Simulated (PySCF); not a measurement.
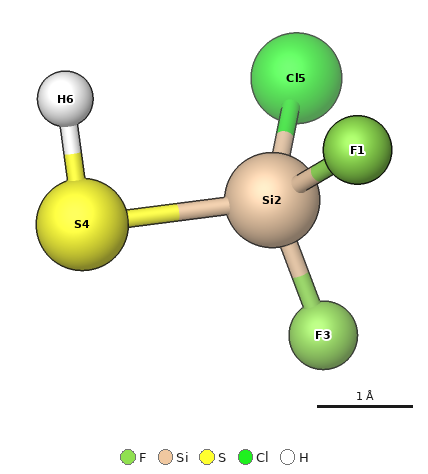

Fig. 1: The structure (ball-and-stick view, seen at a tilt; atoms are numbered from 1 in the order of the input).

**SiHSClF2: single-point calculation**

System: SiHSClF2.
Method: CAM-B3LYP/pc-2, RKS (PySCF 2.14.0).

The geometry comes from this level: PBE0-D4/def2-TZVP.

## Input (run.py)
```python
from pyscf import gto, dft

mol = gto.Mole()
mol.atom = '''
F        0.963400      -0.052900       1.442800
Si       0.337800      -0.341700       0.024100
F        0.460600      -1.889100      -0.244500
S       -1.704700       0.119100      -0.051300
Cl       1.458000       0.665600      -1.322100
H       -1.473100       1.435000       0.104800
'''
mol.verbose = 3
mol.max_memory = 1860
mol.basis = 'pc-2'
mol.build()

mf = dft.RKS(mol)
mf.xc = 'cam-b3lyp'
mf.conv_tol = 1e-10
mf.grids.level = 4
mf.kernel()
if not mf.converged:
    mf = mf.newton().run(mf.mo_coeff, mf.mo_occ)

etot = mf.e_tot
print(f'total energy: {etot:.8f} hartree')
```

Run on 1 thread of Arm Neoverse V1, 24 GiB of memory available, shared host.

Command:
```bash
OMP_NUM_THREADS=1 python run.py
```

## Output
```
converged SCF energy = -1348.54702935551
total energy: -1348.54702936 hartree
```

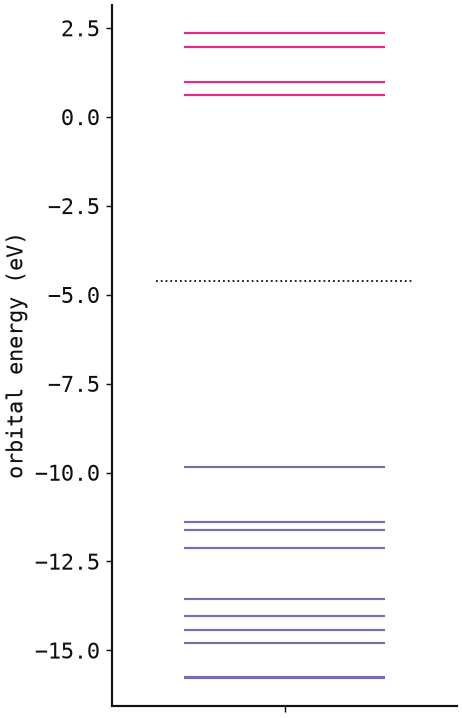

Fig. 2: Orbital energies near the frontier; the dotted line parts filled from empty levels, and levels within 0.02 eV of each other stand side by side. Highest filled −9.83 eV, lowest empty 0.61 eV, 10.44 eV apart.

## Summary

- outcome: converged
- total energy: −1348.547029 hartree
- basis functions: 176
- HOMO: −9.83 eV
- LUMO: 0.61 eV
- dipole moment: 1.64 D
- wall time: 2.1 min
- peak memory: 1.5 GiB
